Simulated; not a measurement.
**Geometry relaxation of CH6FNSi (charge +1) (part 2 of 3)**

CH6FNSi, charge +1, multiplicity 2; HF/STO-3G, UHF. The starting geometry was optimised with HF/STO-3G.

Geometry of the input (Å):
```
C  -0.8196  0.8593  -0.6924
N  -0.4904  0.0659  0.5017
Si 1.0362  -0.7359  0.6178
F  1.1711  -1.8972  -0.4974
H  -1.0014  0.2561  -1.5882
H  -1.7119  1.4599  -0.5134
H  -0.0012  1.5433  -0.9169
H  -1.3013  -0.4875  0.7834
H  1.1315  -1.3325  1.9059
H  2.0698  0.2175  0.4026
```

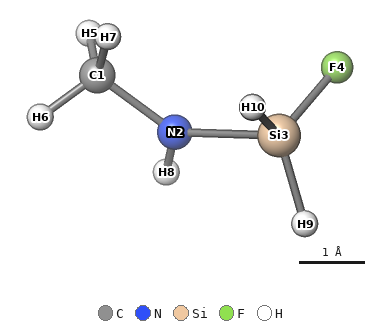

Fig. 1: The geometry at step 13 of the log (ball-and-stick view, seen at a tilt; atoms are numbered from 1 in the order of the input).

**Trajectory as extended XYZ, continued**
```
10
Properties=species:S:1:pos:R:3:forces:R:3 step=3 energy=-13010.71753
C    -0.8572    0.9131   -0.7485   -0.0673  -0.1533   0.0529
N    -0.5018   -0.1244    0.2846   -0.8227   0.1250   0.4159
Si    1.1944   -0.8232    0.6476    0.2715  -0.4113  -0.1369
F     1.2959   -1.9981   -0.4445   -0.0275   0.2268   0.1854
H    -1.1514    0.3708   -1.6592    0.0463   0.1701   0.1565
H    -1.6923    1.5189   -0.3772    0.1750  -0.1318  -0.1024
H     0.0225    1.5326   -0.9359   -0.0765  -0.0287  -0.0677
H    -1.3491   -0.4408    0.8443    0.5958   0.1357  -0.4437
H     1.0649   -1.2838    1.9911   -0.0129   0.0855  -0.0886
H     2.0569    0.2835    0.4009   -0.0817  -0.0180   0.0287
10
Properties=species:S:1:pos:R:3:forces:R:3 step=4 energy=-13010.69496 accepted=F
C    -0.8369    0.9057   -0.7336    0.4561  -0.0317   0.1967
N    -0.5172   -0.1143    0.3067    0.8594  -0.3264  -0.0801
Si    1.1943   -0.8313    0.6374   -0.2637   0.9595   0.5530
F     1.2780   -1.9762   -0.4497    0.0840  -0.5514  -0.4747
H    -1.1553    0.3683   -1.6189   -0.2196  -0.2032  -0.4623
H    -1.6311    1.5322   -0.3647   -0.5308   0.4844   0.1096
H     0.0588    1.4901   -0.9503   -0.0585  -0.0127   0.0185
H    -1.3412   -0.4970    0.8096   -0.5853  -0.0105   0.1336
H     1.0515   -1.2571    1.9875    0.1227  -0.0898  -0.0324
H     1.9821    0.3283    0.3790    0.1357  -0.2181   0.0381
10
Properties=species:S:1:pos:R:3:forces:R:3 step=5 energy=-13010.73379
C    -0.8557    0.9112   -0.7423    0.0732   0.0112   0.0101
N    -0.5074   -0.1119    0.2999   -0.0086  -0.0471   0.0213
Si    1.1997   -0.8262    0.6506   -0.0126   0.0553   0.0378
F     1.2920   -1.9854   -0.4463   -0.0178  -0.0115  -0.0194
H    -1.1732    0.3711   -1.6403   -0.0173  -0.0144   0.0102
H    -1.6706    1.5371   -0.3757   -0.0154   0.0027   0.0200
H     0.0278    1.5135   -0.9596   -0.0280  -0.0208  -0.0044
H    -1.3523   -0.4694    0.8116    0.0552   0.0296  -0.0602
H     1.0718   -1.2794    1.9927   -0.0189  -0.0092  -0.0019
H     2.0508    0.2881    0.4126   -0.0098   0.0042  -0.0135
10
Properties=species:S:1:pos:R:3:forces:R:3 step=6 energy=-13010.73484
C    -0.8530    0.9103   -0.7414    0.0173   0.0018  -0.0065
N    -0.5047   -0.1140    0.2978    0.0329  -0.0116  -0.0021
Si    1.2010   -0.8238    0.6531   -0.0325   0.0494   0.0239
F     1.2934   -1.9799   -0.4470    0.0041  -0.0227  -0.0164
H    -1.1872    0.3700   -1.6332   -0.0155  -0.0001   0.0003
H    -1.6590    1.5426   -0.3656   -0.0038   0.0115   0.0085
H     0.0323    1.5043   -0.9714   -0.0086  -0.0093  -0.0023
H    -1.3502   -0.4757    0.8017   -0.0140  -0.0059  -0.0101
H     1.0638   -1.2796    1.9935    0.0092  -0.0081   0.0021
H     2.0465    0.2947    0.4155    0.0108  -0.0051   0.0025
10
Properties=species:S:1:pos:R:3:forces:R:3 step=7 energy=-13010.73604
C    -0.8520    0.9098   -0.7420   -0.0293  -0.0008  -0.0405
N    -0.5036   -0.1191    0.2913    0.0744   0.0184  -0.0154
Si    1.2020   -0.8196    0.6584   -0.0221   0.0268   0.0075
F     1.3040   -1.9723   -0.4448    0.0148  -0.0224  -0.0088
H    -1.2220    0.3737   -1.6229   -0.0018   0.0260   0.0177
H    -1.6358    1.5594   -0.3467    0.0210   0.0053  -0.0064
H     0.0395    1.4840   -0.9962   -0.0101  -0.0071   0.0017
H    -1.3510   -0.4898    0.7822   -0.0703  -0.0386   0.0340
H     1.0577   -1.2803    1.9964    0.0120  -0.0028   0.0019
H     2.0441    0.3029    0.4274    0.0116  -0.0048   0.0083
10
Properties=species:S:1:pos:R:3:forces:R:3 step=8 energy=-13010.73536 accepted=F
C    -0.8513    0.9086   -0.7446   -0.1974   0.0936  -0.2431
N    -0.5029   -0.1376    0.2699    0.0678   0.0467  -0.0124
Si    1.2051   -0.8083    0.6727   -0.0067  -0.0282  -0.0280
F     1.3451   -1.9542   -0.4351    0.0269   0.0016   0.0238
H    -1.3310    0.3931   -1.5936    0.1599   0.2073   0.2620
H    -1.5615    1.6144   -0.2904    0.2246  -0.1725  -0.1391
H     0.0603    1.4200   -1.0707   -0.2053  -0.0859   0.0626
H    -1.3561   -0.5355    0.7268   -0.0854  -0.0607   0.0659
H     1.0399   -1.2794    2.0051    0.0151   0.0072  -0.0059
H     2.0354    0.3276    0.4631    0.0004  -0.0091   0.0143
10
Properties=species:S:1:pos:R:3:forces:R:3 step=9 energy=-13010.73771
C    -0.8540    0.9077   -0.7447    0.0302   0.0491  -0.0087
N    -0.5054   -0.1268    0.2836   -0.0052   0.0025  -0.0031
Si    1.2031   -0.8139    0.6647   -0.0019   0.0032   0.0050
F     1.3232   -1.9614   -0.4426    0.0129  -0.0128  -0.0001
H    -1.2713    0.3844   -1.6112   -0.0092  -0.0029   0.0093
H    -1.6008    1.5867   -0.3263    0.0206  -0.0198  -0.0003
H     0.0480    1.4512   -1.0288   -0.0299  -0.0101  -0.0050
H    -1.3563   -0.5104    0.7617   -0.0058  -0.0101   0.0055
H     1.0535   -1.2824    1.9997   -0.0008   0.0034  -0.0065
H     2.0428    0.3136    0.4470   -0.0110  -0.0026   0.0039
10
Properties=species:S:1:pos:R:3:forces:R:3 step=10 energy=-13010.73820
C    -0.8541    0.9067   -0.7480   -0.0950   0.1016  -0.1452
N    -0.5076   -0.1472    0.2612    0.0209   0.0144   0.0362
Si    1.2056   -0.8072    0.6751   -0.0252   0.0021  -0.0313
F     1.3660   -1.9507   -0.4318    0.0153   0.0003   0.0164
H    -1.3625    0.4093   -1.5870    0.1089   0.1176   0.1803
H    -1.5331    1.6309   -0.2797    0.1472  -0.1482  -0.0915
H     0.0617    1.3970   -1.0907   -0.1584  -0.0710   0.0440
H    -1.3617   -0.5459    0.7216    0.0059  -0.0080  -0.0071
H     1.0390   -1.2796    2.0066   -0.0068  -0.0011  -0.0024
H     2.0296    0.3353    0.4758   -0.0128  -0.0076   0.0007
10
Properties=species:S:1:pos:R:3:forces:R:3 step=11 energy=-13010.73968
C    -0.8536    0.9074   -0.7474   -0.0342   0.0262  -0.0555
N    -0.5059   -0.1433    0.2649    0.0034  -0.0042  -0.0125
Si    1.2051   -0.8075    0.6741   -0.0099   0.0042  -0.0048
F     1.3647   -1.9518   -0.4320    0.0071   0.0023   0.0110
H    -1.3569    0.4082   -1.5837    0.0325   0.0438   0.0654
H    -1.5338    1.6280   -0.2831    0.0484  -0.0442  -0.0263
H     0.0581    1.3995   -1.0897   -0.0506  -0.0239   0.0189
H    -1.3598   -0.5468    0.7212   -0.0035   0.0022   0.0033
H     1.0364   -1.2797    2.0054    0.0052  -0.0006  -0.0033
H     2.0288    0.3346    0.4735    0.0015  -0.0058   0.0038
10
Properties=species:S:1:pos:R:3:forces:R:3 step=12 energy=-13010.74047
C    -0.8565    0.9122   -0.7467    0.0386   0.0008   0.0005
N    -0.5041   -0.1568    0.2450   -0.0383  -0.0041   0.0065
Si    1.2064   -0.8055    0.6784    0.0217   0.0107  -0.0214
F     1.3815   -1.9674   -0.4064    0.0054   0.0000   0.0031
H    -1.3941    0.4373   -1.5730    0.0027  -0.0012   0.0011
H    -1.5062    1.6405   -0.2544    0.0080  -0.0033   0.0069
H     0.0558    1.3884   -1.1060   -0.0169   0.0049  -0.0074
H    -1.3585   -0.5787    0.6831   -0.0104  -0.0056   0.0057
H     1.0316   -1.2583    2.0154   -0.0096   0.0027   0.0051
H     2.0270    0.3370    0.4676   -0.0012  -0.0048  -0.0001
10
Properties=species:S:1:pos:R:3:forces:R:3 step=13 energy=-13010.74092
C    -0.8569    0.9168   -0.7436   -0.0319  -0.0119   0.0222
N    -0.5050   -0.1763    0.2226   -0.0451   0.0080  -0.0007
Si    1.2084   -0.8014    0.6809   -0.0038  -0.0285  -0.0083
F     1.4033   -1.9864   -0.3762    0.0003   0.0250   0.0184
H    -1.4361    0.4719   -1.5590    0.0237   0.0147   0.0246
H    -1.4690    1.6549   -0.2163    0.0277  -0.0278  -0.0206
H     0.0559    1.3742   -1.1244   -0.0013   0.0051  -0.0063
H    -1.3606   -0.6202    0.6381    0.0268   0.0133  -0.0188
H     1.0197   -1.2270    2.0255    0.0085   0.0052  -0.0059
H     2.0231    0.3423    0.4553   -0.0049  -0.0031  -0.0047
10
Properties=species:S:1:pos:R:3:forces:R:3 step=14 energy=-13010.74108
C    -0.8566    0.9187   -0.7415   -0.0229  -0.0133   0.0155
N    -0.5068   -0.1826    0.2159   -0.0300  -0.0007   0.0091
Si    1.2072   -0.8009    0.6818    0.0119  -0.0230  -0.0187
F     1.4074   -1.9943   -0.3649   -0.0067   0.0267   0.0213
H    -1.4435    0.4836   -1.5562    0.0166   0.0108   0.0188
H    -1.4598    1.6576   -0.2056    0.0168  -0.0197  -0.0141
H     0.0570    1.3724   -1.1248    0.0011   0.0038  -0.0032
H    -1.3630   -0.6339    0.6219    0.0213   0.0124  -0.0176
H     1.0227   -1.2154    2.0305   -0.0053   0.0059  -0.0075
H     2.0182    0.3434    0.4462   -0.0028  -0.0031  -0.0035
10
Properties=species:S:1:pos:R:3:forces:R:3 step=15 energy=-13010.74128
C    -0.8558    0.9213   -0.7370    0.0009  -0.0034   0.0047
N    -0.5086   -0.1897    0.2094   -0.0117  -0.0100  -0.0022
Si    1.2067   -0.7998    0.6817    0.0097  -0.0179  -0.0209
F     1.4077   -2.0069   -0.3491   -0.0099   0.0263   0.0246
H    -1.4464    0.4974   -1.5544    0.0054   0.0026   0.0089
H    -1.4535    1.6580   -0.1929    0.0009  -0.0065  -0.0029
H     0.0590    1.3746   -1.1183   -0.0047   0.0016   0.0007
H    -1.3655   -0.6532    0.5992    0.0145   0.0089  -0.0069
H     1.0249   -1.1957    2.0363   -0.0048   0.0045  -0.0072
H     2.0145    0.3429    0.4280   -0.0003  -0.0062   0.0012
10
Properties=species:S:1:pos:R:3:forces:R:3 step=16 energy=-13010.74151
C    -0.8553    0.9293   -0.7264    0.0083  -0.0127   0.0004
N    -0.5107   -0.2112    0.1854   -0.0229  -0.0006   0.0139
Si    1.2064   -0.7981    0.6806    0.0184  -0.0538  -0.0344
F     1.4104   -2.0451   -0.3030   -0.0174   0.0666   0.0619
H    -1.4546    0.5361   -1.5520   -0.0090  -0.0078  -0.0029
H    -1.4420    1.6545   -0.1564   -0.0197   0.0052   0.0131
H     0.0601    1.3872   -1.1001    0.0070  -0.0009   0.0022
H    -1.3684   -0.7003    0.5432    0.0491   0.0216  -0.0244
H     1.0264   -1.1409    2.0512   -0.0004   0.0120  -0.0413
H     2.0106    0.3371    0.3807   -0.0134  -0.0296   0.0115
10
Properties=species:S:1:pos:R:3:forces:R:3 step=17 energy=-13010.74176
C    -0.8567    0.9342   -0.7223   -0.0149  -0.0007   0.0207
N    -0.5088   -0.2118    0.1820   -0.0472  -0.0404  -0.0235
Si    1.2077   -0.7981    0.6801    0.0207  -0.0621  -0.0266
F     1.4030   -2.0616   -0.2853   -0.0238   0.0916   0.0743
H    -1.4518    0.5446   -1.5532    0.0089   0.0000   0.0163
H    -1.4498    1.6516   -0.1473    0.0009  -0.0142  -0.0077
H     0.0578    1.4001   -1.0887    0.0011   0.0010   0.0034
H    -1.3652   -0.7188    0.5189    0.0702   0.0463  -0.0165
H     1.0293   -1.1200    2.0562    0.0020   0.0112  -0.0476
H     2.0174    0.3285    0.3627   -0.0180  -0.0327   0.0072
10
Properties=species:S:1:pos:R:3:forces:R:3 step=18 energy=-13010.74235
C    -0.8586    0.9401   -0.7178   -0.0268   0.0071   0.0211
N    -0.5053   -0.2171    0.1702   -0.0742  -0.0345   0.0113
Si    1.2096   -0.7997    0.6778    0.0217  -0.0917  -0.0516
F     1.3959   -2.0848   -0.2614   -0.0201   0.1145   0.0870
H    -1.4430    0.5562   -1.5598    0.0251   0.0157   0.0316
H    -1.4656    1.6410   -0.1353    0.0274  -0.0372  -0.0323
H     0.0540    1.4223   -1.0690   -0.0212  -0.0080   0.0076
H    -1.3601   -0.7321    0.5003    0.0867   0.0522  -0.0346
H     1.0301   -1.0929    2.0601    0.0021   0.0123  -0.0440
H     2.0259    0.3155    0.3380   -0.0207  -0.0304   0.0039
10
Properties=species:S:1:pos:R:3:forces:R:3 step=19 energy=-13010.74311
C    -0.8605    0.9488   -0.7091   -0.0192   0.0232   0.0139
N    -0.5015   -0.2226    0.1581   -0.0525  -0.0202   0.0145
Si    1.2116   -0.8024    0.6736    0.0279  -0.1202  -0.0764
F     1.3799   -2.1194   -0.2258   -0.0195   0.1568   0.1108
H    -1.4201    0.5715   -1.5713    0.0317   0.0306   0.0446
H    -1.4941    1.6230   -0.1223    0.0466  -0.0509  -0.0530
H     0.0492    1.4582   -1.0315   -0.0565  -0.0344   0.0240
H    -1.3530   -0.7526    0.4711    0.0593   0.0422  -0.0335
H     1.0362   -1.0508    2.0656    0.0064   0.0142  -0.0534
H     2.0353    0.2950    0.2947   -0.0241  -0.0413   0.0084
10
Properties=species:S:1:pos:R:3:forces:R:3 step=20 energy=-13010.74402
C    -0.8615    0.9548   -0.6999    0.0057   0.0271  -0.0003
N    -0.5012   -0.2301    0.1480   -0.0338  -0.0074   0.0013
Si    1.2121   -0.8029    0.6692    0.0358  -0.1548  -0.0707
F     1.3681   -2.1469   -0.1934   -0.0224   0.1896   0.1260
H    -1.4017    0.5891   -1.5791    0.0223   0.0238   0.0411
H    -1.5123    1.6087   -0.1102    0.0307  -0.0370  -0.0392
H     0.0468    1.4820   -0.9970   -0.0611  -0.0387   0.0246
H    -1.3508   -0.7737    0.4413    0.0490   0.0319  -0.0259
H     1.0425   -1.0108    2.0692    0.0115   0.0151  -0.0698
H     2.0409    0.2785    0.2551   -0.0377  -0.0496   0.0128
10
Properties=species:S:1:pos:R:3:forces:R:3 step=21 energy=-13010.74523
C    -0.8619    0.9632   -0.6875    0.0083   0.0184  -0.0098
N    -0.4999   -0.2407    0.1324   -0.0368  -0.0051   0.0027
Si    1.2124   -0.8048    0.6647    0.0516  -0.1780  -0.0902
F     1.3536   -2.1832   -0.1468   -0.0262   0.2356   0.1481
H    -1.3792    0.6154   -1.5874    0.0178   0.0202   0.0411
H    -1.5340    1.5897   -0.0927    0.0213  -0.0276  -0.0282
H     0.0432    1.5125   -0.9519   -0.0551  -0.0427   0.0258
H    -1.3466   -0.8028    0.3976    0.0458   0.0317  -0.0258
H     1.0531   -0.9566    2.0740    0.0102   0.0147  -0.0921
H     2.0421    0.2561    0.2007   -0.0368  -0.0673   0.0284
10
Properties=species:S:1:pos:R:3:forces:R:3 step=22 energy=-13010.74653
C    -0.8652    0.9716   -0.6753    0.0047   0.0392  -0.0020
N    -0.4978   -0.2484    0.1180   -0.0302  -0.0065  -0.0307
Si    1.2141   -0.8050    0.6580    0.0545  -0.2495  -0.0643
F     1.3372   -2.2171   -0.0990   -0.0317   0.2865   0.1554
H    -1.3591    0.6400   -1.5948    0.0262   0.0261   0.0575
H    -1.5597    1.5700   -0.0762    0.0393  -0.0372  -0.0464
H     0.0360    1.5429   -0.9065   -0.0760  -0.0495   0.0232
H    -1.3402   -0.8307    0.3527    0.0587   0.0341  -0.0160
H     1.0604   -0.9007    2.0729    0.0137   0.0104  -0.0914
H     2.0572    0.2262    0.1532   -0.0593  -0.0537   0.0147
10
Properties=species:S:1:pos:R:3:forces:R:3 step=23 energy=-13010.74799
C    -0.8660    0.9792   -0.6643    0.0007   0.0415  -0.0090
N    -0.4929   -0.2595    0.0973   -0.0493   0.0143   0.0214
Si    1.2154   -0.8083    0.6546    0.0485  -0.2557  -0.1294
F     1.3246   -2.2491   -0.0501   -0.0233   0.3168   0.1648
H    -1.3389    0.6678   -1.6022    0.0308   0.0323   0.0706
H    -1.5806    1.5485   -0.0595    0.0579  -0.0518  -0.0579
H     0.0298    1.5716   -0.8627   -0.0867  -0.0666   0.0234
H    -1.3317   -0.8532    0.3142    0.0393   0.0228  -0.0340
H     1.0676   -0.8494    2.0726    0.0118   0.0111  -0.0857
H     2.0557    0.2010    0.1031   -0.0296  -0.0646   0.0358
```

Time and hardware: the run behind this (10 atoms in its input) took 40 s of wall time on one thread of Arm Neoverse V2. Command: `dft run molecule.yaml --threads 1 --pin off --max-ram 3480MiB --events-out events.jsonl --progress --plain --runs-dir runs`. The host was shared with other jobs. The program was a development build.
